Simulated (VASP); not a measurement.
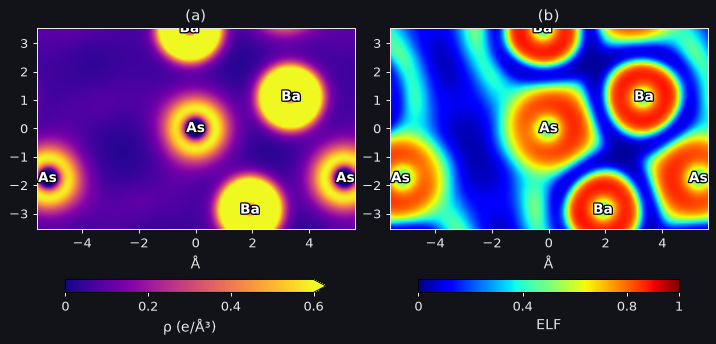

The picture shows: Ba$_{3}$Al$_{2}$As$_{2}$. (a) valence charge density (pseudo); (b) electron localisation function on the (11̄0) plane of the conventional cell.

Space group P1; a generated structure, not necessarily the stable one; not relaxed (largest force 0.5 eV/Å).

The calculation used VASP 6.6.1, VASP Kohn-Sham DFT of a periodic cell, PBE, VASP PAW PBE potentials, recommended.

Core electrons are frozen (PAW), and the valence fields are smoothed inside the atomic spheres.

```
Al As Ba
1.0
    -4.44661   -0.01323    0.00778
     0.00885   -0.00176   -5.07437
     2.18917   -9.93998    2.52983
Al As Ba
2 2 3
Direct
  0.06031 0.55506 0.12847
  0.94522 0.43680 0.87038
  0.63440 0.63919 0.27630
  0.36829 0.35690 0.72294
  0.49557 0.00528 0.99711
  0.81945 0.80368 0.63209
  0.18007 0.19321 0.36754
```

### What do the fields say about this system?

The section cuts through As and Ba sites.
Ba–As (3.44 Å): the density is about 0.12 e/Å³ at the midpoint; the ELF is about 0.15 at the midpoint: no shared electron pair shows on this line.
Ba–As (3.54 Å): ρ is about 0.11 e/Å³ halfway; the ELF is about 0.15 at the midpoint (no localised pair shows between them).
Between the atoms the lowest density in this plane is 0.03 e/Å³.
The features right at Ba lie inside the PAW spheres, where the map follows smoothed inner orbitals and isn't to be read closely.

The PBE single point behind this (7 atoms in its input) took 2.4 min of wall time on one MPI rank of Intel Xeon Platinum 8175M (Skylake/Cascade Lake). Command: `mpirun -np 1 vasp_std > vasp.out`. The host was shared with other jobs, which can slow a run.
